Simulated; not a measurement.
# Bi on Au(110), hollow start, 2x2 cell: work function, bands and core levels

Wanted: core-level shifts and unfolded surface bands for Bi on Au(110), hollow start, 2x2 cell. Spin–orbit coupling is left out of the bands throughout.

Main program and level: unnamed code; DFT, PBE, plane-wave PAW, scalar-relativistic; PAW set soft_1.

### Step 1. Set-up

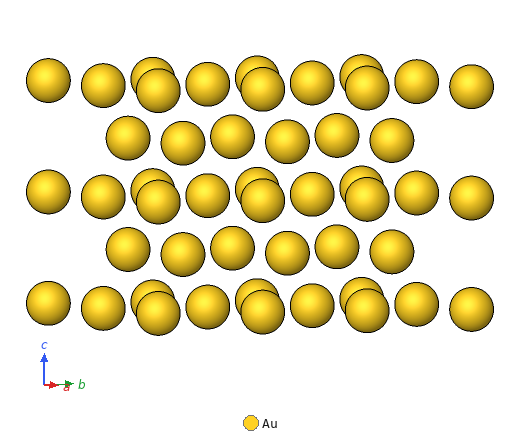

Start, viewed from the side, with the c axis up; gold yellow. 2×3×1 cells are drawn. Some periodic images of atoms are drawn too.

The cell holds 5 atoms: 5 Au. Cell: a = 4.160 Å, b = 2.942 Å, c = 20.883 Å, α = 90.0°, β = 90.0°, γ = 90.0°. It derives from Au. Vacuum lies along c.

### Step 2. The clean face

The clean face is the reference for what the added atoms change.

The input, input.yaml:

```yaml
crystal:
  lattice:
    - [4.16, 0.0, 0.0]
    - [0.0, 2.9415642097, 0.0]
    - [0.0, 0.0, 20.8831284195]
  atoms:
    - { symbol: Au, position: [0.0, 0.0, 0.640858407] }
    - { symbol: Au, position: [0.5, 0.5, 0.570429204] }
    - { symbol: Au, position: [0.0, 0.0, 0.5] }
    - { symbol: Au, position: [0.5, 0.5, 0.429570796] }
    - { symbol: Au, position: [0.0, 0.0, 0.359141593] }
kpoints:
  mp_grid: { grid: [10, 14, 1] }
scf:
  occupations: { method: fermi_dirac, width: 0.05 }
  n_extra_bands: 12
hamiltonian:
  xc: pbe
  pseudopotentials: { kind: paw, paw: { folder: soft_1 } }
output:
  forces: true
  write_potential: true
  volumetric_format: []
  dos:
    projected: true
    de: 0.05
    e_range: [-30, 12]
    method: { smearing: { sigma: 0.1, scheme: gaussian } }
efield:
  axis: 3
  dipole_correction: true
relax:
  f_tol: 0.03
  max_steps: 50
  constraints: [{ sites: [2, 3, 4] }]
```

On the command line:

```console
$ dft run input.yaml --threads 8 --pin off --max-ram 40960MiB --backend cuda --events-out ev --progress --plain --runs-dir out
```

Numbers of over 12 decimals in the logs are rounded to 6 here.

Output:

```text
The last accepted step is kept in <dir> (removed where the run ends without a failure and the disk answers)
scf.n_extra_bands = 12 over 48 filled bands (N_el = 95.0): the run solves 60 bands
Engine: dft, aarch64-unknown-linux-gnu
Pseudopotentials: kind: paw
Pseudopotential: Au, paw, valence charge 19, recommended cutoff 420 eV (normal), soft_1/Au.paw
Functional definition: PBE
  parameter kappa = 0.804
  parameter beta = 0.066725
  exchange = pbe_x(kappa = kappa, mu = beta*pi^2/3)
  correlation = pbe_c(beta = beta)
[...]
Crystal: 5 atoms, lattice volume = 255.545 Å³
Basis set: ecut = 420 eV, 4953 PW (Γ), exchange–correlation on 60×40×288 points (8 copies of the dense FFT grid, shifted against one another)
Bands: 60, of which v1, the nominal top of the filled ones, is band 48 counted from 1 (47 counted from 0)
Symmetry: 4 space group operations
k-points: 48 of 140
Non-local potential: Au, projectors of the file, l = 0: 3, l = 1: 2, l = 2: 2, l = 3: 1
PAW form: soft (Blöchl's): semilocal exchange-correlation on the pseudo side does not see the compensation charge
PAW one-centre angular grid: Au, 590 points (default); XC on 64 Gauss nodes
Initial density: superposition of atomic densities (neutral atoms: chi_scale 0, normalization atom)
Initial wavefunctions: pseudopotential atomic-orbital guess
[...]
Functional: x = pbe(κ = 0.804, μ = 0.219515), c = pbe(β = 0.066725)
SCF iter   1: F=—  HF=-65755.678516 eV  |F-HF|=—  |Δ(HF+E_count)|=         —  Δρ=3.58e-2  dr2=4.11e0  ethr=3.10e-3  p=0.000 e·Å  D=5.12e-14 V/Å  ΔV_dip=-0.00 eV  dr2_dipole=4.06e-9  V_vac-E_F(+/−)=4.36/4.36 eV  ⟨swp⟩=8.7  Hψ=12833  notcnv=0  defer=19
efield: sawtooth ramp at fractional position 0.9500 (placed from the atoms, in the widest stretch of the axis that holds none; the zero of the levels goes with the place), width 0.1000; the density the first Hamiltonian is built on has a dipole p = 0.000 e·Å; the dipole correction subtracts the counter field D = 5.12e-14 V/Å, which shifts the + side's vacuum level by -0.00 eV against the − side's; the planar-averaged density in the ramp window peaks in size at 4.8e-6 e/Å³
preconditioner: auto → LDOS  [metal: Δε(μ)=0.100 eV  Ē_g=8.682 eV  σ=0.050 eV  W_gap=0.44  n_scr=46 (ndim 8)  ℏωp=17.2 eV  f_vac=0.585  D(μ)=1.58/eV (n_scr^D=6)  β→1.0]
SCF iter   2: F=—  HF=-65755.862311 eV  |F-HF|=—  |Δ(HF+E_count)|=   1.84e-1  Δρ=3.86e-2  dr2=3.93e0  ethr=3.10e-3  p=-0.000 e·Å  D=-1.31e-5 V/Å  ΔV_dip=0.00 eV  dr2_dipole=1.95e-8  V_vac-E_F(+/−)=5.15/5.15 eV  ⟨swp⟩=3.1  Hψ=7331  notcnv=0  defer=48
[...]
SCF iter   7: F=-65754.583657 eV  HF=-65754.583656 eV  |F-HF|=5.48e-7  |Δ(HF+E_count)|=   1.83e-5  Δρ=2.32e-5  dr2=1.14e-6  ethr=2.37e-8  p=-0.000 e·Å  D=-6.62e-8 V/Å  ΔV_dip=0.00 eV  dr2_dipole=1.89e-13  V_vac-E_F(+/−)=5.01/5.01 eV  ⟨swp⟩=17.9  Hψ=27612  notcnv=0
SCF 1 converged in 7 iterations: F = -65754.583657 eV  dr2 = 1.14e-6
  greatest PAW one-centre occupation: 1.000 electrons in one spin orbital (limit 2), on the Au atom at site 1 (counted from 0), in its partial waves of l = 0
relax step   1: F+E_penalty+E_count = -65754.58365667 eV  Δ(F+E_penalty+E_count) = +0.000e0 eV  max|allowed force component| = 4.733e-1 eV/Å  Δτ_max = 0.0000 Å  (7 SCF iters, dr2 threshold 2.25e-5 eV, accepted)
[...]
iter 1 solved again at ethr=4.44e-5 eV; its pass at ethr=3.10e-3 eV (dr2=4.22e-2 eV) is discarded
SCF iter   1: F=—  HF=-65754.627781 eV  |F-HF|=—  |Δ(HF+E_count)|=         —  Δρ=3.25e-3  dr2=3.93e-2  ethr=4.44e-5  p=0.000 e·Å  D=1.03e-6 V/Å  ΔV_dip=-0.00 eV  dr2_dipole=4.57e-3  V_vac-E_F(+/−)=4.99/4.99 eV  ⟨swp⟩=2.0  Hψ=11659  notcnv=0  defer=232
efield: sawtooth ramp at fractional position 0.9500 (handed on by an earlier solve), width 0.1000; the density the first Hamiltonian is built on has a dipole p = 0.000 e·Å; the dipole correction subtracts the counter field D = 1.03e-6 V/Å, which shifts the + side's vacuum level by -0.00 eV against the − side's; the planar-averaged density in the ramp window peaks in size at 3.3e-6 e/Å³
preconditioner: auto → LDOS  [metal: Δε(μ)=0.024 eV  Ē_g=9.204 eV  σ=0.050 eV  W_gap=0.12  n_scr=46 (ndim 8)  ℏωp=17.2 eV  f_vac=0.585  D(μ)=1.61/eV (n_scr^D=6)  β→1.0]
[...]
SCF 2 converged in 5 iterations: F = -65754.623803 eV  dr2 = 2.45e-6
[...]
relax step   2: F+E_penalty+E_count = -65754.62380303 eV  Δ(F+E_penalty+E_count) = -4.015e-2 eV  max|allowed force component| = 1.107e-1 eV/Å  Δτ_max = 0.1101 Å  (5 SCF iters, dr2 threshold 1.40e-5 eV, accepted)
[...]
SCF 3 converged in 6 iterations: F = -65754.624977 eV  dr2 = 3.35e-8
relax step   3: F+E_penalty+E_count = -65754.62497690 eV  Δ(F+E_penalty+E_count) = -1.174e-3 eV  max|allowed force component| = 3.386e-2 eV/Å  Δτ_max = 0.0341 Å  (6 SCF iters, accepted)
[...]
SCF 4 converged in 5 iterations: F = -65754.625192 eV  dr2 = 2.90e-8
relax step   4: F+E_penalty+E_count = -65754.62519165 eV  Δ(F+E_penalty+E_count) = -2.147e-4 eV  max|allowed force component| = 2.934e-3 eV/Å  Δτ_max = 0.0104 Å  (5 SCF iters, accepted)
[...]
SCF converged after 5 iterations
Free energy (F): -65754.625192 eV
Harris-Foulkes:  -65754.625192 eV  (|F-HF|=5.98e-9)
Internal energy: -65754.611811 eV  (E = F + TS)
E sigma→0 (E₀):  -65754.618501 eV
Entropy (-TS):   -0.013381 eV (-2.676 meV/atom)
Fermi energy:    3.447510 eV
Dipole field:    D = 0.001093 V/Å  (p = 0.001543 e·Å, saw-weighted, corrected)
Work function:   Φ+ = 4.9766 eV   Φ− = 4.9994 eV
Levels:          The Fermi level and band energies are counted from a zero that moves with the ramp; work functions are not
--- Per-component energies (eV) ---
  E_band       = -2612.651361
  E_kinetic    = 2885.656497
  E_local      = -107930.796456  (includes V_loc(G=0)·N_el)
  E_nonlocal   = 491.576905
  E_hartree    = 52612.779926
  E_xc         = -1071.490379
  E_vxc        = -1300.176180  (∫ρ·V_xc dr)
  E_paw        = -48659.869490  (= ΣΔE_a)
  E_vpaw       = -1984.467879  (= ΣTr[D̂ρ^β])
  E_aug_tail   = 0.008198  (compensation charges beyond the density's cutoff)
  E_efield     = 0.000001  (sawtooth field / dipole correction)
  E_vefield    = -0.000539  (∫n·V_field dr)
  E_ewald      = 35917.522985
  E_smearing   = -0.013381  (= −TS)
  E_closure    = -0.000000  (closes the sum)
  Σ components = -65754.625192   (vs F -65754.625192, Δ=0.00e0)
--- Forces (eV/Å), atoms counted from 1 ---
  atom   1  Au     0.00000000     0.00000000    -0.00087449
  atom   2  Au     0.00000000     0.00000000     0.00293394
  atom   3  Au     0.00000000     0.00000000    -0.08888626
  atom   4  Au     0.00000000     0.00000000    -0.34396417
  atom   5  Au     0.00000000     0.00000000     0.43081514
  max |Σ_I F_I| component: 2.42e-5 eV/Å
--- Band table (eV; the first three rows and the last of 48) ---
  k-point 0: bands = [... 44 lower, 1.4925, 1.6441, 1.9057, 2.1914, 4.0688, 6.0144, 6.7851, 8.2466, ... 8 higher]
  k-point 1: bands = [... 44 lower, 1.4408, 1.7169, 1.8054, 2.2424, 4.1859, 6.3114, 6.8847, 8.3375, ... 8 higher]
  k-point 2: bands = [... 44 lower, 1.3585, 1.5487, 1.8659, 2.3911, 4.5147, 7.0819, 7.1571, 8.5546, ... 8 higher]
  k-point 47: bands = [... 44 lower, 1.8639, 4.0225, 4.2314, 6.3597, 6.4232, 6.4845, 6.5900, 6.7788, ... 8 higher]
--- Relaxed structure (4 steps of the walk, 4 accepted, 0 SCFs on fresh bases) ---
  F+E_penalty+E_count = -65754.62519165 eV   max|allowed force component| = 2.934e-3 eV/Å
  atoms:
    - { symbol: Au, position: [0.0, 0.0, 0.637089] }
    - { symbol: Au, position: [0.5, 0.5, 0.575445] }
    - { symbol: Au, position: [0.0, 0.0, 0.500000] }
    - { symbol: Au, position: [0.5, 0.5, 0.429571] }
    - { symbol: Au, position: [0.0, 0.0, 0.359142] }
```

Wall time 4.1 s (1 × NVIDIA GB200 with 8 threads of Arm Neoverse V2, shared host); peak memory 1.4 GiB.

Step by step:

| step | energy less that of the first step (eV) | largest force component (eV/Å) |
| --- | --- | --- |
| 1 | 0.0000 | 0.4733 |
| 2 | -0.0401 | 0.1107 |
| 3 | -0.0413 | 0.0339 |
| 4 | -0.0415 | 0.0029 |

The run keeps the 4 symmetry operations that it works with, so distortions that break them were not tested.

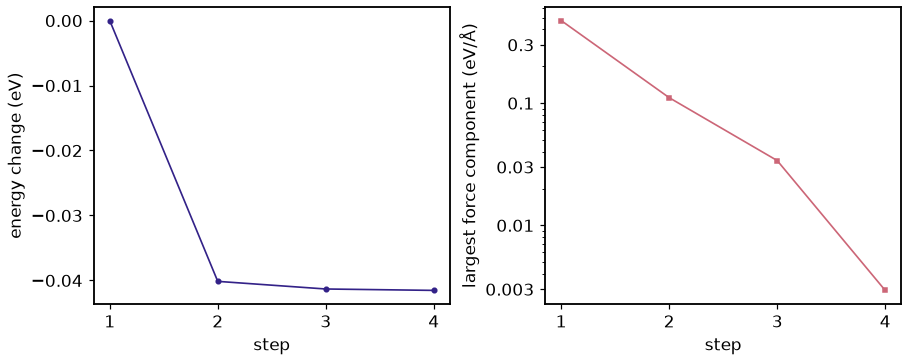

Energy and largest force along the relaxation.

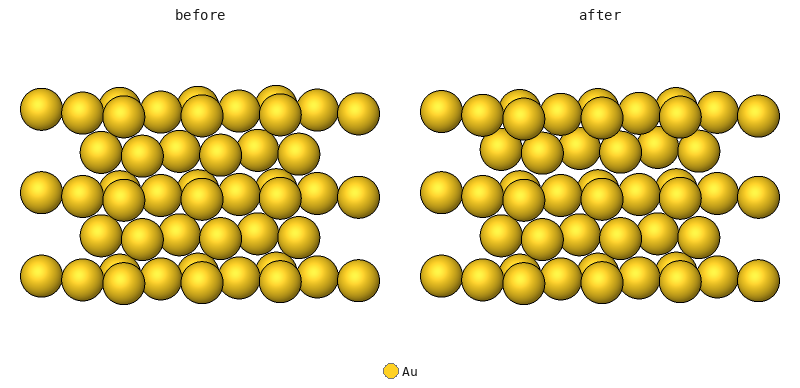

The structure before and after the relaxation, drawn at the same scale.

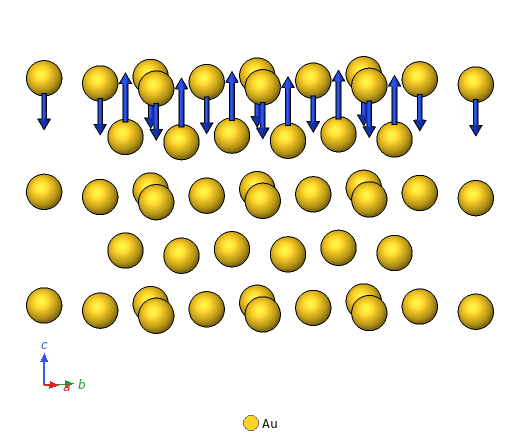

Displacements in the relaxation, exaggerated; the longest in the cell stands for 0.10 Å. 2×3×1 cells are drawn. Some periodic images of atoms are drawn too.

The atoms that moved most (Å):

| atom | dx | dy | dz | length |
| --- | --- | --- | --- | --- |
| Au2 | 0.000 | 0.000 | 0.105 | 0.105 |
| Au1 | 0.000 | 0.000 | -0.079 | 0.079 |

The relaxed structure:

```xyz
5
Lattice="4.1600 0.0000 0.0000 0.0000 2.9416 0.0000 0.0000 0.0000 20.8831" Properties=species:S:1:pos:R:3
Au    0.0000    0.0000   13.3044
Au    2.0800    1.4708   12.0171
Au    0.0000    0.0000   10.4416
Au    2.0800    1.4708    8.9708
Au    0.0000    0.0000    7.5000
```

This step gave:

| Property | Result |
| --- | --- |
| free energy | -65754.6252 eV |
| energy at zero smearing | -65754.6185 eV |
| smearing term TS | 0.01338 eV |
| Fermi energy | 3.448 eV |
| symmetry operations | 4 |
| zero of energy | Fermi level |
| share of occupied states in no projected shell | 0.011 of the occupied states in the window |
| DOS at the Fermi level | 1.649 states/eV/cell |
| work function, upper face | 4.976 eV |
| work function, lower face | 5.000 eV |

The DOS has structure finer than the step of the table below, so its rows give means over 1 eV, whole bins alone (the curve runs from -10.2 to 8.03 eV). Peaks (eV: height): total -5.5: 9.14, -4.5: 12.7, -3.8: 14.7, -1.9: 15.8; Au 5d -5.5: 7.90, -4.5: 12.1, -3.8: 13.9, -1.9: 15.3; Au 6s -6.8: 1.24, -6.2: 1.55, 0.6: 1.21, 1.1: 1.36; Au 6p* 5.6: 3.55, 6.7: 4.33, 7.4: 3.92, 7.9: 4.88.

* holds the states left over by the projection beside any projected weight of its own. The DOS by E, zero at the Fermi level; means over each step; values in states/eV/cell:

| E (eV) | total | Au 5d | Au 6s | Au 6p* |
| --- | --- | --- | --- | --- |
| -9 | 0.0110 | 1.4e-4 | 0.0107 | 1.0e-4 |
| -8 | 0.435 | 0.0145 | 0.416 | 0.00517 |
| -7 | 0.980 | 0.224 | 0.741 | 0.0142 |
| -6 | 5.33 | 4.04 | 1.24 | 0.0425 |
| -5 | 9.14 | 8.36 | 0.699 | 0.0880 |
| -4 | 12.4 | 11.8 | 0.471 | 0.156 |
| -3 | 11.7 | 11.2 | 0.403 | 0.109 |
| -2 | 12.5 | 12.1 | 0.342 | 0.0692 |
| -1 | 1.79 | 0.924 | 0.769 | 0.0987 |
| 0 | 1.46 | 0.430 | 0.791 | 0.241 |
| 1 | 1.92 | 0.329 | 1.14 | 0.457 |
| 2 | 1.70 | 0.153 | 0.758 | 0.793 |
| 3 | 1.73 | 0.121 | 0.710 | 0.903 |
| 4 | 1.91 | 0.0749 | 0.555 | 1.28 |
| 5 | 2.54 | 0.0480 | 0.272 | 2.22 |
| 6 | 3.13 | 0.0380 | 0.229 | 2.87 |
| 7 | 3.75 | 0.0267 | 0.143 | 3.58 |

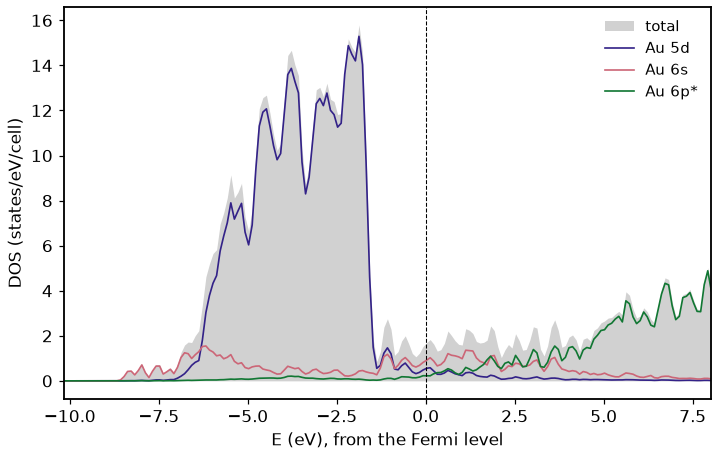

DOS against E.

The planar mean, electrostatic potential oscillates, so the rows of the table below give means over windows of 1 Å about each position, cut where the curve ends. Its maxima inside the range that stand out by 2 % of the span (Å: eV): 8.3: -6.19, 9.7: -6.49, 11.2: -5.07. Its minima: 7.5: -7.96, 9.0: -8.59, 10.4: -8.57, 12.6: -8.99.

From the Fermi level. Table of planar mean, electrostatic potential by z; means over each step:

| z (Å) | planar mean, electrostatic potential (eV) |
| --- | --- |
| 0 | 4.99 |
| 1 | 5.00 |
| 2 | 5.00 |
| 3 | 5.00 |
| 4 | 5.00 |
| 5 | 4.95 |
| 6 | 4.18 |
| 7 | -3.54 |
| 8 | -6.95 |
| 9 | -7.91 |
| 10 | -7.44 |
| 11 | -6.43 |
| 12 | -8.30 |
| 13 | -8.59 |
| 14 | -1.57 |
| 15 | 4.51 |
| 16 | 4.95 |
| 17 | 4.97 |
| 18 | 4.98 |
| 19 | 4.98 |
| 20 | 4.98 |

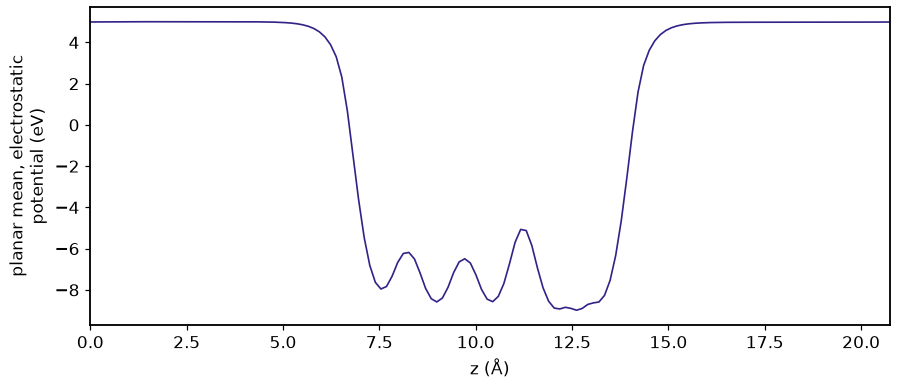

Planar mean, electrostatic potential, plotted against z.

The spectra weight each projected shell by its atomic cross section (Dirac–Hartree–Slater) and angular factor, for linear light with the analyser at 0° from the polarisation. Broadening, on top of any smearing of the DOS itself: a Gaussian of 0.2 eV and a Lorentzian of 0.2 eV plus 0.03 times the binding energy (full widths), Fermi edge at 300 K. Each atom is damped by exp[−depth/(λ cos θ)], θ = 30° from the normal, λ from the universal curve. Curves are cut 10 eV under the photon energy, above any shell that the free atom's threshold puts out of reach, or at the lower edge of the window: 10.2 eV at 21.2 eV, 10.2 eV at 40.8 eV, 10.2 eV at 400 eV, 10.2 eV at 1486.7 eV and 10.2 eV at 5950 eV. Dipole terms alone, which is rough above 3 keV; no background, satellites or final-state effects.

Share of each shell in the spectrum's area (%), by photon energy:

| shell | 21.2 eV | 40.8 eV | 400 eV | 1486.7 eV | 5950 eV |
| --- | --- | --- | --- | --- | --- |
| Au 6s | 0.5 | 0.0 | 4.7 | 1.5 | 3.7 |
| Au 5d | 99.2 | 100.0 | 95.2 | 98.4 | 96.2 |

At the Fermi level the DOS is 1.65 states/eV a cell.

[end of part 1 of 5]

[Logs are printed without paths, hosts, clocks, repeated set-up lines and the standing remarks that a program may print on its own settings, such as how far it seeks lower states.]

[Hosts, paths, dates, database ids (printed as entryN), source tags and the programs' standing remarks are cut or masked in the printed files.]

[Maps of the electrostatic potential energy from the program leave out the sawtooth potential of an applied field or a dipole correction, so their vacuum need not be flat; work functions include it.]
